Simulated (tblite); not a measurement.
# CH5BFNO (SMILES BNC(O)F): a chain of runs

Aim: energy and gradient (GFN2-xTB), then energy and gradient (GFN2-xTB), then energy and gradient, then energy and gradient, then energy and gradient of CH5BFNO. The setting varied is the accuracy. Input form: an ASE script.

The results are computed with tblite 0.8.0.

5 further runs of the same task are left out: 1 that didn't finish, 4 set aside as unsound or not needed.

## (1) The system as given

CH5BFNO: 10 atoms, total charge 0, spin state singlet. As SMILES, `BNC(O)F`. The coordinates come from a GFN2-xTB relaxation. This is one conformer, not always the lowest.

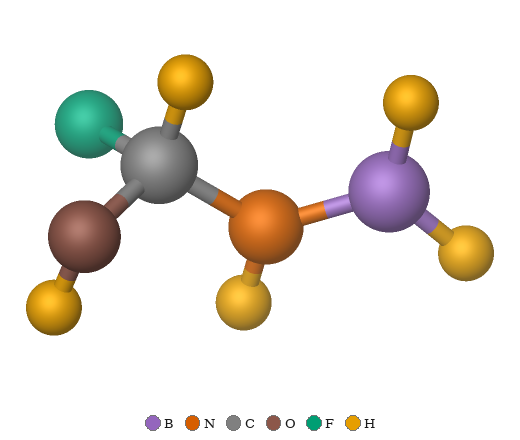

The structure, seen from a chosen angle (boron purple, nitrogen orange, carbon grey, oxygen brown, fluorine teal, hydrogen amber).

## (2) Energy and gradient at GFN2-xTB (accuracy 3) (run 4)

Contents of script.py:

```python
# GFN2-xTB energy and gradient with ASE
import json
import numpy as np
from ase import Atom, Atoms
from tblite.ase import TBLite
from ase.units import Debye

system = Atoms([
    Atom("B", (-1.173440, -1.157200, 0.262120)),
    Atom("N", (0.027750, -0.543530, -0.060120)),
    Atom("C", (0.380520, 0.812490, 0.154490)),
    Atom("O", (0.753800, 1.490320, -0.967030)),
    Atom("F", (1.450990, 0.843380, 1.056870)),
    Atom("H", (-1.294740, -2.292120, 0.018730)),
    Atom("H", (-2.016740, -0.514380, 0.751100)),
    Atom("H", (0.786350, -1.073880, -0.470100)),
    Atom("H", (-0.442570, 1.360500, 0.624930)),
    Atom("H", (1.528080, 1.074410, -1.371000)),
])
start = system.get_positions()

system.calc = TBLite(method="GFN2-xTB", charge=0, multiplicity=1, accuracy=3)
print(f"Potential energy: {system.get_potential_energy():.6f} eV")
print(f"Dipole: {np.linalg.norm(system.get_dipole_moment()) / Debye:.4f} D")
print("Charges:", np.round(system.get_charges(), 4))
print("Forces (eV/angstrom):")
for a, F in zip(system, system.get_forces()):
    print(f"{a.symbol:<2} {F[0]:11.6f} {F[1]:11.6f} {F[2]:11.6f}")
json.dump(dict(energy=system.get_potential_energy(), forces=system.get_forces().tolist(), dipole=system.get_dipole_moment().tolist(), charges=system.get_charges().tolist(),
               symbols=system.get_chemical_symbols(), start=start.tolist(), final=system.positions.tolist()), open("results.json", "w"))
```

Started as:

```console
python script.py
```

Standard output:

```text
------------------------------------------------------------
  cycle        total energy    energy error   density error
------------------------------------------------------------
      1     -17.50462832384  -1.7632699E+01   3.1116057E-01
      2     -17.67076330126  -1.6613498E-01   1.6761422E-01
      3     -17.67991632717  -9.1530259E-03   6.7272780E-02
      4     -17.68146618591  -1.5498587E-03   1.9280673E-02
      5     -17.68248000507  -1.0138192E-03   1.2091251E-02
      6     -17.68335821891  -8.7821384E-04   4.0114667E-03
      7     -17.68347408531  -1.1586639E-04   1.6303544E-03
      8     -17.68350040966  -2.6324359E-05   4.4540400E-04
      9     -17.68350183141  -1.4217414E-06   9.4250109E-05
     10     -17.68350191172  -8.0316052E-08   1.7848511E-05
------------------------------------------------------------

 total:                                   0.006 sec
Potential energy: -481.192597 eV
Dipole: 2.2679 D
Charges: [ 0.2352 -0.2563  0.3351 -0.4173 -0.2795 -0.0926 -0.0952  0.1757  0.0755
  0.3193]
Forces (eV/angstrom):
B     0.002559    0.008465   -0.004051
N     0.024494   -0.004782   -0.000438
C    -0.007117    0.000142    0.004109
O     0.005409    0.005698    0.005032
F    -0.011557   -0.004223   -0.010898
H    -0.002008   -0.003477    0.001577
H    -0.002679   -0.001810    0.002707
H    -0.009922    0.005646    0.004536
H     0.002181   -0.001161   -0.000046
H    -0.001362   -0.004499   -0.002529
```

Run time: 0.33 s. Hardware: 1 thread of Intel Xeon at 2.70GHz, shared host.

## (3) Energy and forces at GFN2-xTB (run 5)

Contents of xtb_job.py:

```python
import json
import numpy as np
from ase import Atom, Atoms
from tblite.ase import TBLite
from ase.units import kcal, mol as mol_
from ase.units import Debye

atoms = Atoms([
    Atom("B", (-1.173440, -1.157200, 0.262120)),
    Atom("N", (0.027750, -0.543530, -0.060120)),
    Atom("C", (0.380520, 0.812490, 0.154490)),
    Atom("O", (0.753800, 1.490320, -0.967030)),
    Atom("F", (1.450990, 0.843380, 1.056870)),
    Atom("H", (-1.294740, -2.292120, 0.018730)),
    Atom("H", (-2.016740, -0.514380, 0.751100)),
    Atom("H", (0.786350, -1.073880, -0.470100)),
    Atom("H", (-0.442570, 1.360500, 0.624930)),
    Atom("H", (1.528080, 1.074410, -1.371000)),
])
start = atoms.get_positions()

atoms.calc = TBLite(method="GFN2-xTB", charge=0, accuracy=1)
print(f"Potential energy: {atoms.get_potential_energy() / (kcal / mol_):.6f} kcal/mol")
print(f"Dipole: {np.linalg.norm(atoms.get_dipole_moment()) / Debye:.4f} D")
print("Charges:", np.round(atoms.get_charges(), 4))
print("Forces (eV/angstrom):")
for a, F in zip(atoms, atoms.get_forces()):
    print(f"{a.symbol:<2} {F[0]:11.6f} {F[1]:11.6f} {F[2]:11.6f}")
json.dump(dict(energy=atoms.get_potential_energy(), forces=atoms.get_forces().tolist(), dipole=atoms.get_dipole_moment().tolist(), charges=atoms.get_charges().tolist(),
               symbols=atoms.get_chemical_symbols(), start=start.tolist(), final=atoms.positions.tolist()), open("results.json", "w"))
```

Started as:

```console
python xtb_job.py
```

Standard output:

```text
------------------------------------------------------------
  cycle        total energy    energy error   density error
------------------------------------------------------------
      1     -17.50462832384  -1.7632699E+01   3.1116057E-01
      2     -17.67076330126  -1.6613498E-01   1.6761422E-01
      3     -17.67991632717  -9.1530259E-03   6.7272780E-02
      4     -17.68146618591  -1.5498587E-03   1.9280673E-02
      5     -17.68248000507  -1.0138192E-03   1.2091251E-02
      6     -17.68335821891  -8.7821384E-04   4.0114667E-03
      7     -17.68347408531  -1.1586639E-04   1.6303544E-03
      8     -17.68350040966  -2.6324359E-05   4.4540400E-04
      9     -17.68350183141  -1.4217414E-06   9.4250109E-05
     10     -17.68350191172  -8.0316052E-08   1.7848511E-05
------------------------------------------------------------

 total:                                   0.006 sec
Potential energy: -11096.564981 kcal/mol
Dipole: 2.2679 D
Charges: [ 0.2352 -0.2563  0.3351 -0.4173 -0.2795 -0.0926 -0.0952  0.1757  0.0755
  0.3193]
Forces (eV/angstrom):
B     0.002559    0.008465   -0.004051
N     0.024494   -0.004782   -0.000438
C    -0.007117    0.000142    0.004109
O     0.005409    0.005698    0.005032
F    -0.011557   -0.004223   -0.010898
H    -0.002008   -0.003477    0.001577
H    -0.002679   -0.001810    0.002707
H    -0.009922    0.005646    0.004536
H     0.002181   -0.001161   -0.000046
H    -0.001362   -0.004499   -0.002529
```

Run time: 0.33 s. Hardware: 1 thread of Intel Xeon at 2.70GHz, shared host.

## (4) Energy and forces at GFN2-xTB (run 6)

Contents of run.py:

```python
import json
import numpy as np
from ase import Atoms
from tblite.ase import TBLite
from ase.units import kcal, mol as mol_
from ase.units import Debye

molecule = Atoms(
    symbols=["B", "N", "C", "O", "F", "H", "H", "H", "H", "H"],
    positions=[
        [-1.173440, -1.157200, 0.262120],
        [0.027750, -0.543530, -0.060120],
        [0.380520, 0.812490, 0.154490],
        [0.753800, 1.490320, -0.967030],
        [1.450990, 0.843380, 1.056870],
        [-1.294740, -2.292120, 0.018730],
        [-2.016740, -0.514380, 0.751100],
        [0.786350, -1.073880, -0.470100],
        [-0.442570, 1.360500, 0.624930],
        [1.528080, 1.074410, -1.371000],
    ],
)
start = molecule.get_positions()

molecule.calc = TBLite(method="GFN2-xTB", accuracy=0.3)
print(f"Potential energy: {molecule.get_potential_energy() / (kcal / mol_):.6f} kcal/mol")
print(f"Dipole: {np.linalg.norm(molecule.get_dipole_moment()) / Debye:.4f} D")
for a, q in zip(molecule, molecule.get_charges()):
    print(f"{a.symbol}{a.index + 1} {q:+.4f}")
print("Forces (eV/angstrom):")
for a, F in zip(molecule, molecule.get_forces()):
    print(f"{a.symbol:<2} {F[0]:11.6f} {F[1]:11.6f} {F[2]:11.6f}")
json.dump(dict(energy=molecule.get_potential_energy(), forces=molecule.get_forces().tolist(), dipole=molecule.get_dipole_moment().tolist(), charges=molecule.get_charges().tolist(),
               symbols=molecule.get_chemical_symbols(), start=start.tolist(), final=molecule.positions.tolist()), open("results.json", "w"))
```

Started as:

```console
python run.py
```

Standard output:

```text
------------------------------------------------------------
  cycle        total energy    energy error   density error
------------------------------------------------------------
      1     -17.50462832384  -1.7632699E+01   3.1116057E-01
      2     -17.67076330126  -1.6613498E-01   1.6761422E-01
      3     -17.67991632717  -9.1530259E-03   6.7272780E-02
      4     -17.68146618591  -1.5498587E-03   1.9280673E-02
      5     -17.68248000507  -1.0138192E-03   1.2091251E-02
      6     -17.68335821891  -8.7821384E-04   4.0114667E-03
      7     -17.68347408531  -1.1586639E-04   1.6303544E-03
      8     -17.68350040966  -2.6324359E-05   4.4540400E-04
      9     -17.68350183141  -1.4217414E-06   9.4250109E-05
     10     -17.68350191172  -8.0316052E-08   1.7848511E-05
     11     -17.68350191243  -7.1248962E-10   1.0480743E-05
     12     -17.68350191365  -1.2132695E-09   1.0614758E-06
------------------------------------------------------------

 total:                                   0.007 sec
Potential energy: -11096.564982 kcal/mol
Dipole: 2.2679 D
B1 +0.2353
N2 -0.2563
C3 +0.3351
O4 -0.4173
F5 -0.2795
H6 -0.0927
H7 -0.0953
H8 +0.1757
H9 +0.0755
H10 +0.3193
Forces (eV/angstrom):
B     0.002379    0.008370   -0.003996
N     0.024637   -0.004738   -0.000499
C    -0.007137    0.000062    0.004095
O     0.005433    0.005769    0.004961
F    -0.011496   -0.004195   -0.010835
H    -0.002010   -0.003499    0.001573
H    -0.002699   -0.001794    0.002718
H    -0.009910    0.005681    0.004542
H     0.002185   -0.001159   -0.000048
H    -0.001382   -0.004498   -0.002511
```

Wall time 0.35 s (1 thread of Intel Xeon at 2.70GHz, shared host).

Run 7 isn't shown in full; the table further down has it.

## (5) Energy and gradient at GFN2-xTB (run 8)

Contents of run.py:

```python
import json
import numpy as np
from ase import Atoms
from tblite.ase import TBLite
from ase.units import Debye

atoms = Atoms(
    symbols=["B", "N", "C", "O", "F", "H", "H", "H", "H", "H"],
    positions=[
        [-1.173440, -1.157200, 0.262120],
        [0.027750, -0.543530, -0.060120],
        [0.380520, 0.812490, 0.154490],
        [0.753800, 1.490320, -0.967030],
        [1.450990, 0.843380, 1.056870],
        [-1.294740, -2.292120, 0.018730],
        [-2.016740, -0.514380, 0.751100],
        [0.786350, -1.073880, -0.470100],
        [-0.442570, 1.360500, 0.624930],
        [1.528080, 1.074410, -1.371000],
    ],
)
start = atoms.get_positions()

atoms.calc = TBLite(method="GFN2-xTB", charge=0, multiplicity=1, accuracy=0.01)
print(f"Energy: {atoms.get_potential_energy():.6f} eV")
print(f"Dipole: {np.linalg.norm(atoms.get_dipole_moment()) / Debye:.4f} D")
print("Charges:", np.round(atoms.get_charges(), 4))
print("Forces (eV/angstrom):")
for a, F in zip(atoms, atoms.get_forces()):
    print(f"{a.symbol:<2} {F[0]:11.6f} {F[1]:11.6f} {F[2]:11.6f}")
json.dump(dict(energy=atoms.get_potential_energy(), forces=atoms.get_forces().tolist(), dipole=atoms.get_dipole_moment().tolist(), charges=atoms.get_charges().tolist(),
               symbols=atoms.get_chemical_symbols(), start=start.tolist(), final=atoms.positions.tolist()), open("results.json", "w"))
```

Started as:

```console
python run.py
```

Standard output:

```text
------------------------------------------------------------
  cycle        total energy    energy error   density error
------------------------------------------------------------
      1     -17.50462832384  -1.7632699E+01   3.1116057E-01
      2     -17.67076330126  -1.6613498E-01   1.6761422E-01
      3     -17.67991632717  -9.1530259E-03   6.7272780E-02
      4     -17.68146618591  -1.5498587E-03   1.9280673E-02
      5     -17.68248000507  -1.0138192E-03   1.2091251E-02
      6     -17.68335821891  -8.7821384E-04   4.0114667E-03
      7     -17.68347408531  -1.1586639E-04   1.6303544E-03
      8     -17.68350040966  -2.6324359E-05   4.4540400E-04
      9     -17.68350183141  -1.4217414E-06   9.4250109E-05
     10     -17.68350191172  -8.0316052E-08   1.7848511E-05
     11     -17.68350191243  -7.1248962E-10   1.0480743E-05
     12     -17.68350191365  -1.2132695E-09   1.0614758E-06
     13     -17.68350191365  -6.1888272E-12   3.6244955E-07
     14     -17.68350191365  -1.9184654E-13   1.7904153E-07
------------------------------------------------------------

 total:                                   0.006 sec
Energy: -481.192597 eV
Dipole: 2.2679 D
Charges: [ 0.2353 -0.2563  0.3351 -0.4173 -0.2795 -0.0927 -0.0953  0.1757  0.0755
  0.3193]
Forces (eV/angstrom):
B     0.002382    0.008371   -0.003997
N     0.024630   -0.004744   -0.000498
C    -0.007140    0.000068    0.004093
O     0.005433    0.005770    0.004960
F    -0.011491   -0.004196   -0.010831
H    -0.002010   -0.003496    0.001573
H    -0.002696   -0.001795    0.002717
H    -0.009911    0.005681    0.004542
H     0.002185   -0.001160   -0.000048
H    -0.001382   -0.004499   -0.002510
```

Wall time 0.31 s (1 thread of Intel Xeon at 2.70GHz, shared host).

## (6) The series

```csv
run,level,accuracy,energy (Eh),dipole moment (D),largest force (eV/Å),wall time
4,GFN2-xTB (accuracy 3),3,-17.683502,2.27,0.025,0.33 s
5,GFN2-xTB,1,-17.683502,2.27,0.025,0.33 s
6,GFN2-xTB,0.3,-17.683502,2.27,0.025,0.35 s
7,GFN2-xTB,0.1,-17.683502,2.27,0.025,0.35 s
8,GFN2-xTB,0.01,-17.683502,2.27,0.025,0.31 s
```

Convergence of the total energy of singlet CH5BFNO with the accuracy, against the last point:

```
accuracy  from the last (mEh)  wall time
       3               +0.000     0.33 s
       1               +0.000     0.33 s
     0.3               +0.000     0.35 s
     0.1               +0.000     0.35 s
    0.01               +0.000     0.31 s
```

Convergence of the dipole moment of singlet CH5BFNO with the accuracy, against the last point:

| accuracy | from the last (D) | wall time |
| --- | --- | --- |
| 3 | +0.0000 | 0.33 s |
| 1 | +0.0000 | 0.33 s |
| 0.3 | +0.0000 | 0.35 s |
| 0.1 | +0.0000 | 0.35 s |
| 0.01 | +0.0000 | 0.31 s |

## (7) Summary of results

```
                                 quantity         value
            run 8, GFN2-xTB: total energy  -17.68350 Eh
           run 8, GFN2-xTB: dipole moment        2.27 D
run 8, GFN2-xTB: largest force on an atom    0.025 eV/Å
```

In words: The total energy agrees within 0.001 eV over the runs. All runs together took 1.7 s, the longest 0.35 s.
